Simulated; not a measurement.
**TaWI: a trial structure relaxed**

The task: take a trial cell of TaWI to zero force and stress.

Method: DFT PBE, scalar-relativistic, plane waves, PAW.

**1. The system as given**

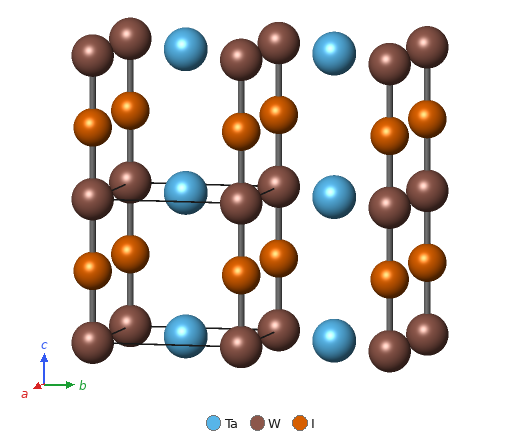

Start, viewed slightly off an axis; tantalum blue, tungsten brown, iodine orange. 1×2×2 cells are drawn. Atoms on the faces are drawn again on the opposite ones.

Structure file:

```xyz
3
Lattice="4.6303 0.0000 0.0000 0.0000 4.6303 0.0000 0.0000 0.0000 4.3670" Properties=species:S:1:pos:R:3 pbc="T T T"
Ta    2.3151    2.3151    0.0000
W     0.0000    0.0000    0.0000
I     0.0000    0.0000    2.1835
```

A structure generator made this guess: random cell by space group and Wyckoff sites (P4/mmm, No. 123). Its size is a rough estimate.

**2. The guess as it stands, on a coarse mesh**

Input file input.yaml:

```yaml
crystal:
  lattice:
    - [4.63026742, 0.0, 0.0]
    - [0.0, 4.63026742, 0.0]
    - [0.0, 0.0, 4.36698413]
  atoms:
    - { symbol: Ta, position: [0.5, 0.5, 0.0] }
    - { symbol: W, position: [0.0, 0.0, 0.0] }
    - { symbol: I, position: [0.0, 0.0, 0.5] }
basis:
  ecutwfc: 420
kpoints:
  mp_grid: { grid: [4, 4, 4] }
hamiltonian:
  xc: pbe
scf:
  occupations: { method: gaussian, width: 0.1 }
  lower_state_search: "off"
output:
  forces: true
  stress: true
  eigenvalues: true
```

Command:

```
dft run input.yaml --threads 1 --pin off --max-ram 2048MiB --backend cpu --events-out ev --progress --plain --runs-dir out
```

The log of the run, cut to the lines that bear on the results:

```text
Warning: RAYON_NUM_THREADS=1 ignored (pool sized by the plan → 1); use --threads N
[...]
Pseudopotentials: kind: paw
Pseudopotential: Ta, paw, valence charge 13, recommended cutoff 420 eV (normal), Ta.paw
Pseudopotential: W, paw, valence charge 14, recommended cutoff 420 eV (normal), W.paw
Pseudopotential: I, paw, valence charge 17, recommended cutoff 420 eV (normal), I.paw
Functional definition: PBE
[...]
Crystal: 3 atoms, lattice volume = 93.625 Å³
Basis set: ecut = 420 eV, 1823 PW (Γ), exchange–correlation on 64×64×60 points (8 copies of the dense FFT grid, shifted against one another)
Bands: 27, of which v1, the nominal top of the filled ones, is band 22 counted from 1 (21 counted from 0)
Symmetry: 16 space group operations
Space group: P4/mmm (ITA 123), of the structure as read, at distance tolerance 4.5e-5 Å
k-points: 18 of 64
[...]
SCF iter   1: F=—  HF=-27818.683381 eV  |F-HF|=—  |Δ(HF+E_count)|=         —  Δρ=1.34e-2  dr2=1.20e-1  ethr=1.77e-3  ⟨swp⟩=6.0  Hψ=2282  notcnv=0
[...]
SCF iter   7: F=-27818.681571 eV  HF=-27818.681571 eV  |F-HF|=4.20e-8  |Δ(HF+E_count)|=   2.59e-7  Δρ=8.39e-6  dr2=9.75e-8  ethr=2.27e-10  ⟨swp⟩=8.0  Hψ=2293  notcnv=0
[...]
SCF converged after 7 iterations
Free energy (F): -27818.681571 eV
[...]
E sigma→0 (E₀):  -27818.665566 eV
Entropy (-TS):   -0.032009 eV (-10.670 meV/atom)
Fermi energy:    10.185961 eV
[...]
--- Forces (eV/Å), atoms counted from 1 ---
  atom   1  Ta     0.00000000    -0.00000000     0.00000000
  atom   2  W      0.00000000     0.00000000     0.00000000
  atom   3  I     -0.00000000    -0.00000000     0.00000000
[...]
--- Stress (GPa, compression-positive) ---
      -19.662885       0.000000       0.000000
        0.000000     -19.662885       0.000000
        0.000000       0.000000      81.533707
  P = ⅓ Tr σ = 14.0693 GPa (140.693 kbar)
--- Band table (eV; the first three rows and the last of 18) ---
  k-point 0: bands = ["-63.6022", "-59.1773", "-37.3604", "-37.1748", "-37.1748", "-37.1338", "-37.1300", "-28.8217", "-27.7561", "-27.7561", "-25.5799", "-25.4907", "-25.4907", "-5.9455", "5.6089", "5.8658", "5.8658", "6.7990", "7.9789", "8.3520", "8.4423", "8.4423", "9.2197", "11.1952", [...]
[...]
```

Run time: 5.2 s. Hardware: 1 thread of Arm Neoverse N1, shared host; peak memory 0.37 GiB.

From the probe: pressure 14.1 GPa, largest force 0.00 eV/Å, gap on this mesh none (metal). A guess like this is first relaxed loosely on the coarse mesh.

**3. Coarse relaxation**

input.yaml: that of step 2 with these lines changed.

```diff
@@ -22 +22,6 @@
   eigenvalues: true
+relax:
+  adjacent_minimum: "off"
+  f_tol: 0.04
+  max_steps: 70
+  cell: { stress_tol: 0.4 }
```

Command:

```
dft run input.yaml --threads 1 --pin off --max-ram 2048MiB --backend cpu --events-out ev --progress --plain --runs-dir out
```

The log of the run:

```text
Warning: RAYON_NUM_THREADS=1 ignored (pool sized by the plan → 1); use --threads N
Engine: dft, aarch64-unknown-linux-gnu
Pseudopotentials: kind: paw
Pseudopotential: Ta, paw, valence charge 13, recommended cutoff 420 eV (normal), Ta.paw
Pseudopotential: W, paw, valence charge 14, recommended cutoff 420 eV (normal), W.paw
Pseudopotential: I, paw, valence charge 17, recommended cutoff 420 eV (normal), I.paw
Functional definition: PBE
  parameter kappa = 0.804
  parameter beta = 0.06672455060314922
  exchange = pbe_x(kappa = kappa, mu = beta*pi^2/3)
  correlation = pbe_c(beta = beta)
Crystal: 3 atoms, lattice volume = 93.625 Å³
Basis set: ecut = 420 eV, 1823 PW (Γ), exchange–correlation on 64×64×60 points (8 copies of the dense FFT grid, shifted against one another)
Bands: 27, of which v1, the nominal top of the filled ones, is band 22 counted from 1 (21 counted from 0)
Symmetry: 16 space group operations
Space group: P4/mmm (ITA 123), of the structure as read, at distance tolerance 4.5e-5 Å
k-points: 18 of 64
Non-local potential: Ta, projectors of the file, l = 0: 3, l = 1: 2, l = 2: 2, l = 3: 1
Non-local potential: W, projectors of the file, l = 0: 3, l = 1: 2, l = 2: 2, l = 3: 1
Non-local potential: I, projectors of the file, l = 0: 2, l = 1: 2, l = 2: 2, l = 3: 2
PAW form: soft (Blöchl's): semilocal exchange-correlation on the pseudo side does not see the compensation charge
PAW one-centre angular grid: Ta, 590 points (default); XC on 64 Gauss nodes
PAW one-centre angular grid: W, 590 points (default); XC on 64 Gauss nodes
PAW one-centre angular grid: I, 590 points (default); XC on 64 Gauss nodes
Initial density: superposition of atomic densities (neutral atoms: chi_scale 0, normalization atom), corrected by the library's trained network
Initial wavefunctions: pseudopotential atomic-orbital guess
Functional: x = pbe(κ = 0.804, μ = 0.2195149727645171), c = pbe(β = 0.06672455060314922)
SCF iter   1: F=—  HF=-27818.683381 eV  |F-HF|=—  |Δ(HF+E_count)|=         —  Δρ=1.34e-2  dr2=1.20e-1  ethr=1.77e-3  ⟨swp⟩=6.0  Hψ=2282  notcnv=0
preconditioner: auto → Kerker (q_TF=auto, 2.406 Å⁻¹)  [metal: Δε(μ)=0.025 eV  Ē_g=5.375 eV  σ=0.100 eV  W_gap=0.14  n_scr=26 (ndim 8)  ℏωp=16.3 eV  f_vac=0.001  D(μ)=6.21/eV (n_scr^D=80)]
SCF iter   2: F=—  HF=-27818.681583 eV  |F-HF|=—  |Δ(HF+E_count)|=   1.80e-3  Δρ=7.69e-3  dr2=3.97e-2  ethr=2.73e-4  ⟨swp⟩=1.6  Hψ=760  notcnv=0  defer=1
SCF iter   3: F=—  HF=-27818.681364 eV  |F-HF|=—  |Δ(HF+E_count)|=   2.19e-4  Δρ=7.37e-4  dr2=5.49e-4  ethr=9.03e-5  ⟨swp⟩=2.1  Hψ=545  notcnv=0  defer=1
SCF iter   4: F=—  HF=-27818.681582 eV  |F-HF|=—  |Δ(HF+E_count)|=   2.18e-4  Δρ=2.42e-4  dr2=5.66e-5  ethr=1.25e-6  ⟨swp⟩=2.2  Hψ=794  notcnv=0  defer=1
SCF iter   5: F=—  HF=-27818.681571 eV  |F-HF|=—  |Δ(HF+E_count)|=   1.17e-5  Δρ=7.87e-5  dr2=1.00e-5  ethr=1.29e-7  ⟨swp⟩=2.1  Hψ=844  notcnv=0  defer=1
SCF iter   6: F=—  HF=-27818.681570 eV  |F-HF|=—  |Δ(HF+E_count)|=   5.33e-7  Δρ=2.71e-5  dr2=9.46e-7  ethr=2.27e-8  ⟨swp⟩=2.0  Hψ=578  notcnv=0  defer=1
SCF iter   7: F=-27818.681571 eV  HF=-27818.681571 eV  |F-HF|=4.20e-8  |Δ(HF+E_count)|=   2.59e-7  Δρ=8.39e-6  dr2=9.75e-8  ethr=2.27e-10  ⟨swp⟩=8.0  Hψ=2293  notcnv=0
SCF 1 converged in 7 iterations: F = -27818.681571 eV  dr2 = 9.75e-8
relax step   1: F+E_penalty+E_count = -27818.68157055 eV  Δ(F+E_penalty+E_count) = +0.000e0 eV  max|allowed force component| = 3.747e-30 eV/Å  Δτ_max = 0.0000 Å  P = +14.069 GPa  Ω = 93.625 Å³  (7 SCF iters, dr2 threshold 1.00e-7 eV, accepted)
Crystal: 3 atoms, lattice volume = 95.464 Å³
Basis set: ecut = 420 eV, 1863 PW (Γ), exchange–correlation on 64×64×60 points (8 copies of the dense FFT grid, shifted against one another)
Initial density: handed on by an earlier stage of this run
Initial wavefunctions: those handed on with the density
iter 1 solved again at ethr=7.83e-4 eV; its pass at ethr=3.10e-3 eV (dr2=3.45e-1 eV) is discarded
SCF iter   1: F=—  HF=-27820.838387 eV  |F-HF|=—  |Δ(HF+E_count)|=         —  Δρ=1.23e-2  dr2=3.45e-1  ethr=7.83e-4  ⟨swp⟩=1.1  Hψ=3035  notcnv=0
preconditioner: auto → Kerker (q_TF=auto, 2.398 Å⁻¹)  [metal: Δε(μ)=0.032 eV  Ē_g=5.254 eV  σ=0.100 eV  W_gap=0.18  n_scr=26 (ndim 8)  ℏωp=16.1 eV  f_vac=0.003  D(μ)=6.45/eV (n_scr^D=80)]
SCF iter   2: F=—  HF=-27820.805304 eV  |F-HF|=—  |Δ(HF+E_count)|=   3.31e-2  Δρ=6.27e-3  dr2=8.07e-2  ethr=7.83e-4  ⟨swp⟩=1.5  Hψ=502  notcnv=0
SCF iter   3: F=—  HF=-27820.794010 eV  |F-HF|=—  |Δ(HF+E_count)|=   1.13e-2  Δρ=9.32e-4  dr2=1.32e-3  ethr=1.84e-4  ⟨swp⟩=2.0  Hψ=628  notcnv=0
SCF iter   4: F=—  HF=-27820.794022 eV  |F-HF|=—  |Δ(HF+E_count)|=   1.24e-5  Δρ=3.60e-4  dr2=2.42e-4  ethr=3.00e-6  ⟨swp⟩=2.2  Hψ=736  notcnv=0
SCF iter   5: F=—  HF=-27820.794064 eV  |F-HF|=—  |Δ(HF+E_count)|=   4.17e-5  Δρ=1.17e-4  dr2=3.86e-5  ethr=5.50e-7  ⟨swp⟩=2.0  Hψ=593  notcnv=0
SCF iter   6: F=—  HF=-27820.794065 eV  |F-HF|=—  |Δ(HF+E_count)|=   1.66e-6  Δρ=3.00e-5  dr2=1.17e-6  ethr=8.77e-8  ⟨swp⟩=2.1  Hψ=615  notcnv=0
SCF iter   7: F=-27820.794066 eV  HF=-27820.794066 eV  |F-HF|=3.46e-8  |Δ(HF+E_count)|=   6.69e-7  Δρ=8.45e-6  dr2=1.01e-7  ethr=6.82e-10  ⟨swp⟩=7.2  Hψ=2201  notcnv=0
SCF 2 converged in 7 iterations: F = -27820.794066 eV  dr2 = 1.01e-7
relax step   2: F+E_penalty+E_count = -27820.79406620 eV  Δ(F+E_penalty+E_count) = -2.112e0 eV  max|allowed force component| = 2.005e-30 eV/Å  Δτ_max = 0.0000 Å  P = +2.783 GPa  Ω = 95.464 Å³  energy of the carried Pulay correction = -4.918e-4 eV  (7 SCF iters, dr2 threshold 3.00e-7 eV, accepted)
Crystal: 3 atoms, lattice volume = 90.038 Å³
Basis set: ecut = 420 eV, 1727 PW (Γ), exchange–correlation on 64×64×60 points (8 copies of the dense FFT grid, shifted against one another)
iter 1 solved again at ethr=7.01e-4 eV; its pass at ethr=3.10e-3 eV (dr2=3.08e-1 eV) is discarded
SCF iter   1: F=—  HF=-27822.869597 eV  |F-HF|=—  |Δ(HF+E_count)|=         —  Δρ=1.26e-2  dr2=3.08e-1  ethr=7.01e-4  ⟨swp⟩=1.0  Hψ=2904  notcnv=0
preconditioner: auto → Kerker (q_TF=auto, 2.421 Å⁻¹)  [metal: Δε(μ)=0.026 eV  Ē_g=5.323 eV  σ=0.100 eV  W_gap=0.15  n_scr=18 (ndim 8)  ℏωp=16.6 eV  f_vac=0.000  D(μ)=6.14/eV (n_scr^D=80)]
SCF iter   2: F=—  HF=-27822.834908 eV  |F-HF|=—  |Δ(HF+E_count)|=   3.47e-2  Δρ=7.33e-3  dr2=1.16e-1  ethr=7.01e-4  ⟨swp⟩=1.1  Hψ=488  notcnv=0
SCF iter   3: F=—  HF=-27822.813143 eV  |F-HF|=—  |Δ(HF+E_count)|=   2.18e-2  Δρ=1.19e-3  dr2=3.33e-3  ethr=2.63e-4  ⟨swp⟩=2.1  Hψ=621  notcnv=0
SCF iter   4: F=—  HF=-27822.812599 eV  |F-HF|=—  |Δ(HF+E_count)|=   5.44e-4  Δρ=4.05e-4  dr2=3.22e-4  ethr=7.58e-6  ⟨swp⟩=2.0  Hψ=842  notcnv=0
SCF iter   5: F=—  HF=-27822.812605 eV  |F-HF|=—  |Δ(HF+E_count)|=   5.44e-6  Δρ=1.28e-4  dr2=2.57e-5  ethr=7.32e-7  ⟨swp⟩=2.1  Hψ=638  notcnv=0
SCF iter   6: F=—  HF=-27822.812661 eV  |F-HF|=—  |Δ(HF+E_count)|=   5.66e-5  Δρ=3.77e-5  dr2=1.52e-6  ethr=5.83e-8  ⟨swp⟩=2.0  Hψ=713  notcnv=0
SCF iter   7: F=-27822.812663 eV  HF=-27822.812663 eV  |F-HF|=7.06e-8  |Δ(HF+E_count)|=   1.39e-6  Δρ=9.77e-6  dr2=8.69e-8  ethr=6.82e-10  ⟨swp⟩=8.2  Hψ=2281  notcnv=0
SCF 3 converged in 7 iterations: F = -27822.812663 eV  dr2 = 8.69e-8
relax step   3: F+E_penalty+E_count = -27822.81266295 eV  Δ(F+E_penalty+E_count) = -2.019e0 eV  max|allowed force component| = 3.293e-29 eV/Å  Δτ_max = 0.0000 Å  P = -2.837 GPa  Ω = 90.038 Å³  energy of the carried Pulay correction = +3.973e-4 eV  (7 SCF iters, dr2 threshold 3.00e-7 eV, accepted)
[... from here on, the SCF cycles and remarks between the steps are left out ...]
relax step   4: F+E_penalty+E_count = -27824.18427945 eV  Δ(F+E_penalty+E_count) = -1.372e0 eV  max|allowed force component| = 4.102e-29 eV/Å  Δτ_max = 0.0000 Å  P = -3.276 GPa  Ω = 83.311 Å³  energy of the carried Pulay correction = +1.664e-3 eV  (7 SCF iters, dr2 threshold 3.00e-7 eV, accepted)
relax step   5: F+E_penalty+E_count = -27825.07038380 eV  Δ(F+E_penalty+E_count) = -8.861e-1 eV  max|allowed force component| = 1.131e-29 eV/Å  Δτ_max = 0.0000 Å  P = +0.491 GPa  Ω = 76.578 Å³  energy of the carried Pulay correction = +3.056e-3 eV  (8 SCF iters, dr2 threshold 3.00e-7 eV, accepted)
relax step   6: F+E_penalty+E_count = -27825.39860797 eV  Δ(F+E_penalty+E_count) = -3.282e-1 eV  max|allowed force component| = 4.043e-30 eV/Å  Δτ_max = 0.0000 Å  P = +8.957 GPa  Ω = 70.634 Å³  energy of the carried Pulay correction = +4.327e-3 eV  (7 SCF iters, dr2 threshold 3.00e-7 eV, accepted)
relax step   7: F+E_penalty+E_count = -27825.50256700 eV  Δ(F+E_penalty+E_count) = -1.040e-1 eV  max|allowed force component| = 6.876e-29 eV/Å  Δτ_max = 0.0000 Å  P = +4.039 GPa  Ω = 73.440 Å³  energy of the carried Pulay correction = +3.606e-3 eV  (7 SCF iters, dr2 threshold 3.00e-7 eV, accepted)
relax step   8: F+E_penalty+E_count = -27825.58634508 eV  Δ(F+E_penalty+E_count) = -8.378e-2 eV  max|allowed force component| = 2.169e-30 eV/Å  Δτ_max = 0.0000 Å  P = +0.284 GPa  Ω = 76.302 Å³  energy of the carried Pulay correction = +2.778e-3 eV  (7 SCF iters, dr2 threshold 3.00e-7 eV, accepted)
relax step   9: F+E_penalty+E_count = -27825.58692642 eV  Δ(F+E_penalty+E_count) = -5.813e-4 eV  max|allowed force component| = 6.179e-30 eV/Å  Δτ_max = 0.0000 Å  P = -0.019 GPa  Ω = 76.561 Å³  energy of the carried Pulay correction = +2.701e-3 eV  (5 SCF iters, dr2 threshold 3.00e-7 eV, accepted)
relax step  10: F+E_penalty+E_count = -27825.63182711 eV  Δ(F+E_penalty+E_count) = -4.490e-2 eV  max|allowed force component| = 2.071e-30 eV/Å  Δτ_max = 0.0000 Å  P = +0.818 GPa  Ω = 76.561 Å³  stress off target by 2.40e0 GPa  SCF on the basis re-selected at this cell (its energy is not comparable with the rows above)  (7 SCF iters)
relax step  11: F+E_penalty+E_count = -27825.64114699 eV  Δ(F+E_penalty+E_count) = -9.320e-3 eV  max|allowed force component| = 2.028e-29 eV/Å  Δτ_max = 0.0000 Å  P = +0.300 GPa  Ω = 77.278 Å³  energy of the carried Pulay correction = -1.679e-4 eV  (6 SCF iters, dr2 threshold 3.00e-7 eV, accepted)
relax step  12: F+E_penalty+E_count = -27825.64183429 eV  Δ(F+E_penalty+E_count) = -6.873e-4 eV  max|allowed force component| = 8.349e-30 eV/Å  Δτ_max = 0.0000 Å  P = +0.014 GPa  Ω = 77.632 Å³  energy of the carried Pulay correction = -2.486e-4 eV  (6 SCF iters, dr2 threshold 3.00e-7 eV, accepted)
iter 1 solved again at ethr=6.90e-8 eV; its pass at ethr=3.10e-3 eV (dr2=3.03e-5 eV) is discarded
SCF iter   1: F=—  HF=-27825.640866 eV  |F-HF|=—  |Δ(HF+E_count)|=         —  Δρ=3.91e-4  dr2=3.15e-6  ethr=6.90e-8  ⟨swp⟩=3.3  Hψ=3580  notcnv=0
preconditioner: auto → LDOS  [metal: Δε(μ)=0.032 eV  Ē_g=5.722 eV  σ=0.100 eV  W_gap=0.18  n_scr=20 (ndim 8)  ℏωp=17.9 eV  f_vac=0.017  D(μ)=5.99/eV (n_scr^D=58)  β→1.0]
SCF iter   2: F=—  HF=-27825.642097 eV  |F-HF|=—  |Δ(HF+E_count)|=   1.23e-3  Δρ=1.54e-5  dr2=3.46e-7  ethr=7.15e-9  ⟨swp⟩=2.0  Hψ=675  notcnv=0
SCF iter   3: F=—  HF=-27825.642097 eV  |F-HF|=—  |Δ(HF+E_count)|=   2.77e-8  Δρ=6.39e-6  dr2=3.09e-8  ethr=7.86e-10  ⟨swp⟩=2.1  Hψ=672  notcnv=0
SCF iter   4: F=—  HF=-27825.642097 eV  |F-HF|=—  |Δ(HF+E_count)|=   1.82e-8  Δρ=2.22e-6  dr2=9.16e-9  ethr=7.03e-11  ⟨swp⟩=2.1  Hψ=844  notcnv=0
SCF iter   5: F=-27825.642097 eV  HF=-27825.642097 eV  |F-HF|=3.02e-10  |Δ(HF+E_count)|=   1.25e-9  Δρ=8.49e-7  dr2=1.31e-9  ethr=4.36e-12  ⟨swp⟩=3.4  Hψ=1822  notcnv=0
SCF 13 converged in 5 iterations: F = -27825.642097 eV  dr2 = 1.31e-9
relax step  13: F+E_penalty+E_count = -27825.64209684 eV  Δ(F+E_penalty+E_count) = -2.626e-4 eV  max|allowed force component| = 8.480e-30 eV/Å  Δτ_max = 0.0000 Å  P = +0.015 GPa  Ω = 77.632 Å³  stress off target by 2.50e-2 GPa  SCF on the basis re-selected at this cell (its energy is not comparable with the rows above)  (5 SCF iters)
basis re-selected at this cell: Δ(F+E_penalty+E_count) = -2.626e-4 eV, ΔP = +0.001 GPa vs the last step (what re-selecting the basis moved, of the pressure what is left beyond the Pulay correction that the steps carried, after the strain that the cell walked since its last selection, with what the two solves' SCF thresholds leave and, on support functions, any second-order correction that the steps lacked; it is no measure of the basis error at this ecutwfc). This SCF's stress stands 2.50e-2 GPa from its target on what of the cell is left free (relax.cell.stress_tol is 4.00e-1 GPa) and its largest allowed force component is 8.48e-30 eV/Å (relax.f_tol is 4.00e-2 eV/Å): within both
SCF converged after 5 iterations
Free energy (F): -27825.642097 eV
Harris-Foulkes:  -27825.642097 eV  (|F-HF|=3.02e-10)
Internal energy: -27825.612122 eV  (E = F + TS)
E sigma→0 (E₀):  -27825.627109 eV
Entropy (-TS):   -0.029975 eV (-9.992 meV/atom)
Fermi energy:    12.726964 eV
--- Per-component energies (eV) ---
  E_band       = -691.508831
  E_kinetic    = 1002.934232
  E_local      = -3647.200225  (includes V_loc(G=0)·N_el)
  E_nonlocal   = -71.702879
  E_hartree    = 1622.848648
  E_xc         = -609.958388
  E_vxc        = -566.953845  (∫ρ·V_xc dr)
  E_paw        = -21775.672352  (= ΣΔE_a)
  E_vpaw       = -654.285098  (= ΣTr[D̂ρ^β])
  E_aug_tail   = 0.000072  (compensation charges beyond the density's cutoff)
  E_ewald      = -4346.861229
  E_smearing   = -0.029975  (= −TS)
  E_closure    = -0.000000  (closes the sum)
  Σ components = -27825.642097   (vs F -27825.642097, Δ=0.00e0)
--- Forces (eV/Å), atoms counted from 1 ---
  atom   1  Ta    -0.00000000     0.00000000     0.00000000
  atom   2  W      0.00000000     0.00000000     0.00000000
  atom   3  I     -0.00000000    -0.00000000     0.00000000
  max |Σ_I F_I| component: 1.24e-29 eV/Å
--- Stress (GPa, compression-positive) ---
        0.024963       0.000000       0.000000
        0.000000       0.024963       0.000000
        0.000000       0.000000      -0.004063
  P = ⅓ Tr σ = 0.0153 GPa (0.153 kbar)
--- Band table (eV; the first three rows and the last of 18) ---
  k-point 0: bands = ["-60.8032", "-55.5639", "-33.2657", "-33.2087", "-33.2087", "-33.0974", "-33.0922", "-25.3027", "-25.1580", "-25.1580", "-22.2956", "-21.8347", "-21.8347", "-1.4338", "6.6339", "7.7926", "8.1725", "9.2746", "11.0253", "11.0253", "11.3007", "11.3007", "12.0871", "13.4333", "16.0678", "16.0678", "17.5889"]
  k-point 1: bands = ["-60.8031", "-55.5639", "-33.2665", "-33.2087", "-33.2087", "-33.0974", "-33.0922", "-25.3012", "-25.1580", "-25.1580", "-22.2957", "-21.8347", "-21.8347", "-1.3209", "5.8045", "7.9840", "8.1788", "9.2750", "10.2990", "10.2990", "12.3175", "12.3175", "12.8910", "14.1431", "16.0685", "16.0685", "16.5711"]
  k-point 2: bands = ["-60.8031", "-55.5639", "-33.2673", "-33.2088", "-33.2088", "-33.0974", "-33.0922", "-25.2996", "-25.1579", "-25.1579", "-22.2957", "-21.8347", "-21.8347", "-1.1985", "5.1895", "8.0565", "8.1851", "9.2754", "9.9971", "9.9971", "12.9667", "12.9667", "13.6595", "14.4678", "16.0834", "16.0834", "17.6928"]
  k-point 17: bands = ["-60.7994", "-55.5645", "-33.2652", "-33.2096", "-33.2096", "-33.0939", "-33.0912", "-25.2849", "-25.2586", "-25.2586", "-22.2970", "-21.8042", "-21.8042", "-0.2076", "7.1848", "7.6514", "7.6514", "9.5136", "9.8130", "11.4279", "11.4279", "13.1977", "13.6384", "13.6384", "14.3290", "14.8365", "15.1414"]
--- Relaxed structure (11 steps of the walk, 11 accepted, 2 SCFs on fresh bases) ---
  F+E_penalty+E_count = -27825.64209684 eV   max|allowed force component| = 8.480e-30 eV/Å   (the final SCF, on the basis selected at the relaxed cell)
  cell:  # Å, volume = 77.6323 Å³
    - [3.7071704479970804, 6.137130066300442e-36, 0.0]
    - [6.137130066300442e-36, 3.707170447997081, 0.0]
    - [0.0, 0.0, 5.648812991805673]
  atoms:
    - { symbol: Ta, position: [0.5, 0.5000000000000001, 0.0] }
    - { symbol: W, position: [-7.498526901236221e-36, -4.315820697021188e-37, 0.0] }
    - { symbol: I, position: [1.297115679292956e-35, 6.2960207815367845e-37, 0.5000000000000001] }
```

It took 67 s on 1 thread of Arm Neoverse N1, shared host; peak memory 0.4 GiB.

Relaxation path:

```
step  E - E(step 1) (eV/cell)  largest force component (eV/Å)  pressure (GPa)  volume (Å³)
   1                   0.0000                          0.0000           14.07        93.63
   2                  -2.1125                          0.0000            2.78        95.46
   3                  -4.1311                          0.0000           -2.84        90.04
   4                  -5.5027                          0.0000           -3.28        83.31
   5                  -6.3888                          0.0000            0.49        76.58
   6                  -6.7170                          0.0000            8.96        70.63
   7                  -6.8210                          0.0000            4.04        73.44
   8                  -6.9048                          0.0000            0.28        76.30
   9                  -6.9054                          0.0000           -0.02        76.56
  10                  -6.9503                          0.0000            0.82        76.56
  11                  -6.9596                          0.0000            0.30        77.28
  12                  -6.9603                          0.0000            0.01        77.63
  13                  -6.9605                          0.0000            0.02        77.63
```

Step 1 is the start. Steps 10, 13 each repeat the geometry before them on a plane-wave basis chosen anew, so the energy can jump there without any move.

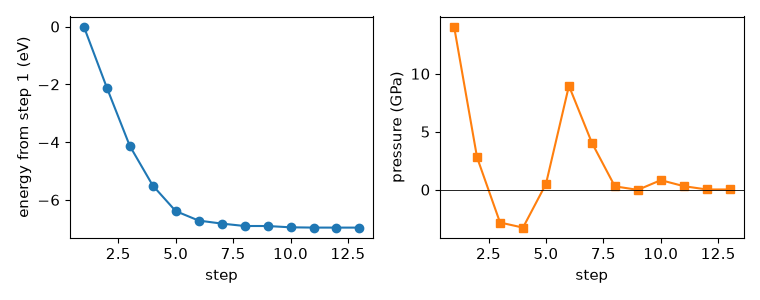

Energy and pressure along the relaxation.

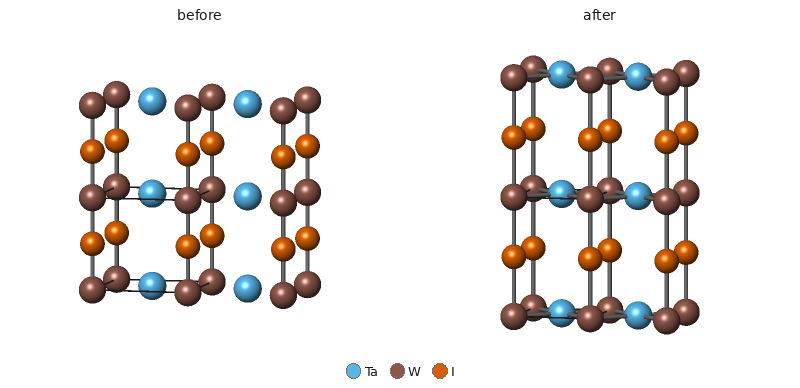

The structure before (left) and after (right) the relaxation, drawn at the same scale.

|  | before | after | change |
| --- | --- | --- | --- |
| a (Å) | 4.630 | 3.707 | -19.9 % |
| b (Å) | 4.630 | 3.707 | -19.9 % |
| c (Å) | 4.367 | 5.649 | +29.4 % |
| volume (Å³/atom) | 31.21 | 25.88 | -17.1 % |
| shortest distance (Å) | 2.183 | 2.621 | +20.1 % |
| space group (0.01 Å) | P4/mmm | P4/mmm | same |

Forces and stress were held to the start's 16 operations: a distortion of lower symmetry was not tested.

(Part 1 of 2 ends here.)
